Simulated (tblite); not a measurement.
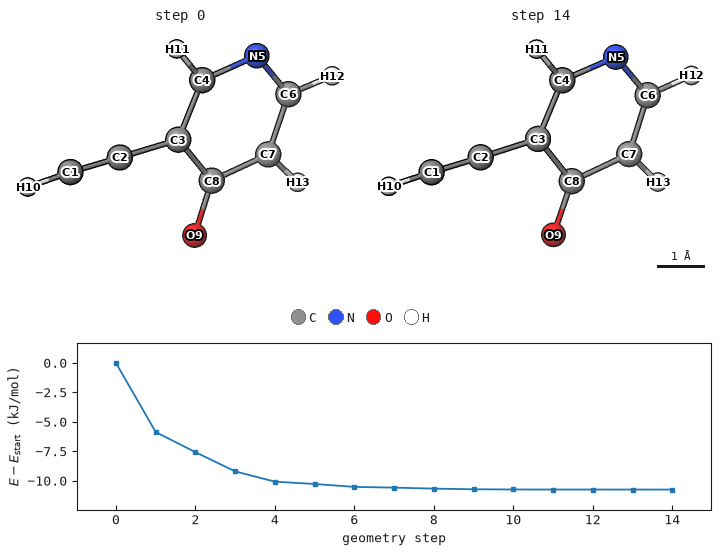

First and last geometry of a relaxation of C$_{7}$H$_{4}$NO (charge −1), with the history of the run. The picture is a ball-and-stick view, seen at a tilt.

The calculation used GFN2-xTB geometry optimisation, gas phase (tblite 0.8.0). 

Q: What do the curves and the structures tell?

A: It converged. The largest move after the best rigid fit is that of N5, 0.038 Å. Largest moves by element: N 0.038 Å, O 0.035 Å, C 0.028 Å, H 0.028 Å. Among the contacts that change: C6–C7 1.400 → 1.364 Å, C3–C8 1.425 → 1.453 Å, C4–N5 1.354 → 1.328 Å, C8–O9 1.271 → 1.248 Å. Among the angles between lasting bonds that change: C7–C8–O9 120.9° → 123.3°. Over 14 geometry steps the energy falls by 10.7 kJ/mol.

Time and hardware: the GFN2-xTB geometry optimisation behind this (13 atoms in its input) took 0.13 s of wall time on one thread of Arm Neoverse N1, with a peak memory of 0.18 GiB. The host was shared, so the time is rough.
